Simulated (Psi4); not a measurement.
# UTPSS/def2-TZVP run of CH4N (SMILES C[NH])

What is the vertical doublet–quartet gap of CH4N at UTPSS/def2-TZVP? 

The calculation is run with Psi4 1.11.

1 further run of the same task is left out (set aside as unsound or not needed).

## Step 1: The system as given

CH4N has 6 atoms, charge 0, and is taken as a doublet. SMILES: `C[NH]`. The shape is that of a PBE0-D4/def2-TZVP optimisation.

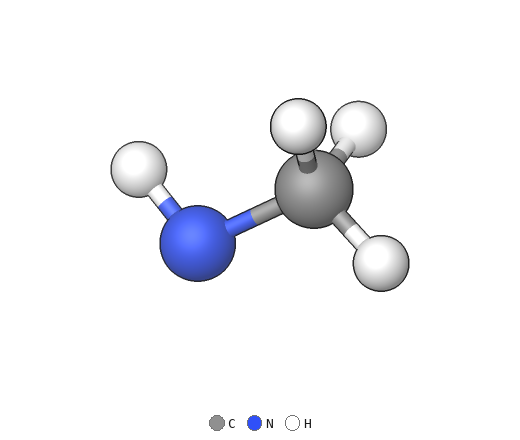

The structure, seen from a chosen angle (carbon grey, nitrogen blue, hydrogen white).

## Step 2: Energy and forces at UTPSS/def2-TZVP

job.json

```json
{
 "schema_name": "qcschema_input",
 "schema_version": 1,
 "molecule": {
  "schema_name": "qcschema_molecule",
  "schema_version": 2,
  "symbols": ["C", "N", "H", "H", "H", "H"],
  "geometry": [-0.12869035, -0.51646215, -0.44843201, -0.53706016, 0.79954312, 1.87536421, -0.50512379, 0.70581271, -2.09003709, -1.34718575, -2.17564169, -0.57390982, 1.8498529, -1.12835547, -0.64666428, 0.66820716, 2.31510348, 1.88349003],
  "molecular_charge": 0,
  "molecular_multiplicity": 2,
  "fix_symmetry": "c1"
 },
 "driver": "gradient",
 "model": {
  "method": "tpss",
  "basis": "def2-TZVP"
 },
 "keywords": {
  "reference": "uks",
  "puream": true,
  "e_convergence": 1e-09,
  "d_convergence": 1e-08,
  "scf_type": "pk",
  "dft_radial_points": 99,
  "dft_spherical_points": 590,
  "maxiter": 100
 }
}
```

Launch:

```
$ psi4 --qcschema job.json -n 1 --memory 1600MB
```

stdout:

```text
[...]
  Running in c1 symmetry.
[...]
  Nuclear repulsion =   36.269361590304371
[...]
  Multiplicity = 2
[...]
  Nalpha       = 9
  Nbeta        = 8
[...]
    Number of basis functions: 86
[...]
   @UKS iter   1:   -94.96106801022211   -2.48790e-01   8.89821e-03 ADIIS/DIIS
[...]
   @UKS iter  12:   -95.24585470432065   -6.23857e-12   5.75014e-09 DIIS
[...]
   @S^2 Observed:                7.539495537E-01
[...]
    Orbital Energies [Eh]
    ---------------------
    Alpha Occupied:
       1A    -14.115142     2A    -10.012049     3A     -0.823634
       4A     -0.607028     5A     -0.431572     6A     -0.405447
       7A     -0.366424     8A     -0.248630     9A     -0.231846
    Alpha Virtual:
      10A      0.024330    11A      0.060601    12A      0.097775
      13A      0.105774    14A      0.132274    15A      0.206060
      16A      0.210076    17A      0.278274    18A      0.335752
      19A      0.353835    20A      0.357645    21A      0.382352
      22A      0.419629    23A      0.441452    24A      0.473529
      25A      0.481855    26A      0.574323    27A      0.639761
[...]
  @UKS Final Energy:   -95.24585470432065
   => Energetics <=
    Nuclear Repulsion Energy =             36.2693615903043707
    One-Electron Energy =                -199.4113168647180032
    Two-Electron Energy =                  81.7159994371416047
    DFT Exchange-Correlation Energy =     -13.8198988670486091
    Empirical Dispersion Energy =           0.0000000000000000
    VV10 Nonlocal Energy =                  0.0000000000000000
    Total Energy =                        -95.2458547043206494
[...]
 Multipole Moments:
 ------------------------------------------------------------------------------------
     Multipole            Electronic (a.u.)      Nuclear  (a.u.)        Total (a.u.)
 ------------------------------------------------------------------------------------
 L = 1.  Multiply by 2.5417464519 to convert [e a0] to [Debye]
 Dipole X            :         -0.4127200            0.8852400            0.4725200
 Dipole Y            :          0.5706969           -0.4528197            0.1178771
 Dipole Z            :          1.3889647           -1.9943435           -0.6053788
 Magnitude           :                                                    0.7769515
[...]
  -Total Gradient:
     Atom            X                  Y                   Z
    ------   -----------------  -----------------  -----------------
       1       -0.000441293130     0.003664630420     0.005486245485
       2        0.005296348551     0.000554329655    -0.007877792859
       3        0.000193991491    -0.001436192606     0.002187118041
       4        0.001242208371     0.001466529534    -0.000160966193
       5       -0.002497262963     0.000668556929     0.000507486778
       6       -0.003793929084    -0.004917609366    -0.000141718032
[...]
```

The result, in JSON:

```text
{
 "driver": "gradient",
 "model": {
  "method": "tpss",
  "basis": "def2-TZVP"
 },
 "success": true,
 "return_result": [-0.00044129313038613434, 0.0036646304197462216, 0.005486245485101619, 0.005296348550624552, 0.0005543296552558558, -0.007877792859065452, 0.00019399149129786797, -0.0014361926062343433, 0.0021871180413065294, 0.0012422083710793563, 0.0014665295339883477, -0.00016096619291573397, -0.002497262963306879, 0.0006685569290107024, 0.00050748677847718, -0.0037939290842135542, -0.004917609365878622, -0.00014171803170045377],
 "properties": {
  "calcinfo_nbasis": 86,
  "calcinfo_nmo": 86,
  "calcinfo_nalpha": 9,
  "calcinfo_nbeta": 8,
  "calcinfo_natom": 6,
  "nuclear_repulsion_energy": 36.26936159030437,
  "return_energy": -95.24585470432065,
  "return_gradient": [-0.00044129313038613434, 0.0036646304197462216, 0.005486245485101619, 0.005296348550624552, 0.0005543296552558558, -0.007877792859065452, 0.00019399149129786797, -0.0014361926062343433, 0.0021871180413065294, 0.0012422083710793563, 0.0014665295339883477, -0.00016096619291573397, -0.002497262963306879, 0.0006685569290107024, 0.00050748677847718, -0.0037939290842135542, -0.004917609365878622, -0.00014171803170045377],
  "scf_one_electron_energy": -199.411316864718,
  "scf_two_electron_energy": 81.7159994371416,
  "scf_xc_energy": -13.81989886704861,
  "scf_dipole_moment": [0.4725199612713262, 0.11787713969567337, -0.6053787929792189],
  "scf_total_energy": -95.24585470432065,
  "scf_total_gradient": [-0.00044129313038613434, 0.0036646304197462216, 0.005486245485101619, 0.005296348550624552, 0.0005543296552558558, -0.007877792859065452, 0.00019399149129786797, -0.0014361926062343433, 0.0021871180413065294, 0.0012422083710793563, 0.0014665295339883477, -0.00016096619291573397, -0.002497262963306879, 0.0006685569290107024, 0.00050748677847718, -0.0037939290842135542, -0.004917609365878622, -0.00014171803170045377],
  "scf_iterations": 12
 }
}
```

Run time: 40 s. Hardware: 1 thread of Intel Xeon 6975P-C (Granite Rapids), shared host; peak memory 1 GiB.

## Step 3: The quartet

ch4n.inp

```
memory 1.6 GB

molecule molecule1 {
  0 4
  C     -0.068100    -0.273300    -0.237300
  N     -0.284200     0.423100     0.992400
  H     -0.267300     0.373500    -1.106000
  H     -0.712900    -1.151300    -0.303700
  H      0.978900    -0.597100    -0.342200
  H      0.353600     1.225100     0.996700
  symmetry c1
}

set {
  basis                def2-TZVP
  reference            uks
  puream               true
  e_convergence        1e-09
  d_convergence        1e-08
  scf_type             pk
  dft_radial_points    99
  dft_spherical_points 590
  maxiter              100
}

result, w = gradient("tpss", return_wfn=True)
oeprop(w, "MULLIKEN_CHARGES", "WIBERG_LOWDIN_INDICES", "QUADRUPOLE", title="TPSS")
print_variables()
```

Launch:

```
$ psi4 -i ch4n.inp -o ch4n.out -n 1
```

ch4n.out (excerpt; [...] marks lines left out):

```text
[...]
  Running in c1 symmetry.
[...]
  Nuclear repulsion =   36.269361583998482
[...]
  Multiplicity = 4
[...]
  Nalpha       = 10
  Nbeta        = 7
[...]
    Number of basis functions: 86
[...]
   @UKS iter   1:   -94.69320186050589    1.90759e-02   8.64642e-03 DIIS/ADIIS
[...]
   @UKS iter  13:   -94.98995538569241   -4.61853e-12   9.24050e-09 DIIS
[...]
   @S^2 Observed:                3.756858378E+00
[...]
  @UKS Final Energy:   -94.98995538569241
   => Energetics <=
    Nuclear Repulsion Energy =             36.2693615839984815
    One-Electron Energy =                -197.7738977882015945
    Two-Electron Energy =                  80.2142614737762756
    DFT Exchange-Correlation Energy =     -13.6996806552655830
    Empirical Dispersion Energy =           0.0000000000000000
    VV10 Nonlocal Energy =                  0.0000000000000000
    Total Energy =                        -94.9899553856924115
[...]
  -Total Gradient:
     Atom            X                  Y                   Z
    ------   -----------------  -----------------  -----------------
       1        0.034194277389     0.027460346370    -0.017732872305
       2        0.013656560305     0.067050061190     0.062997868381
       3        0.007352081970    -0.018065328960    -0.002117511563
       4        0.003509223864     0.007094637523     0.003173329790
       5       -0.013504528364    -0.002377974169    -0.015070393755
       6       -0.045206298955    -0.081161266980    -0.031251764963
[...]
 Multipole Moments:
 ------------------------------------------------------------------------------------
     Multipole            Electronic (a.u.)      Nuclear  (a.u.)        Total (a.u.)
 ------------------------------------------------------------------------------------
 L = 1.  Multiply by 2.5417464519 to convert [e a0] to [Debye]
[...]
  Mulliken Charges: (a.u.)
   Center  Symbol    Alpha    Beta     Spin     Total
       1     C     2.92075  3.09608 -0.17532 -0.01683
       2     N     3.88386  2.57323  1.31063  0.54291
       3     H     0.66959  0.33652  0.33307 -0.00610
       4     H     0.54868  0.37983  0.16885  0.07149
       5     H     0.67367  0.33552  0.33815 -0.00919
       6     H     1.30345  0.27883  1.02463 -0.58228
   Total alpha = 10.00000, Total beta =  7.00000, Total charge = -0.00000
  Wiberg Bond Indices using Orthogonal Lowdin Orbitals:
[...]
```

It took 42 s on 1 thread of Intel Xeon 6975P-C (Granite Rapids), shared host; peak memory 1 GiB.

## Step 4: Results

At UTPSS/def2-TZVP:

| quantity | value |
| --- | --- |
| doublet: total energy | -95.24585 Eh |
| doublet: dipole moment | 1.97 D |
| doublet: HOMO energy (highest over α and β) | -6.29 eV |
| doublet: LUMO energy (lowest over α and β) | -3.30 eV |
| doublet: ⟨S²⟩ | 0.754 |
| doublet: largest force on an atom | 0.489 eV/Å |
| quartet: total energy | -94.98996 Eh |
| quartet: dipole moment | 3.70 D |
| quartet: HOMO energy (highest over α and β) | -0.75 eV |
| quartet: ⟨S²⟩ | 3.757 |
| quartet: largest force on an atom | 5.040 eV/Å |
| vertical energy of the quartet above the doublet | 6.963 eV |

At this shape the quartet lies 6.96 eV (672 kJ/mol) above the doublet. The largest force (doublet) is 0.49 eV/Å: the shape isn't a stationary point for this species at this level.
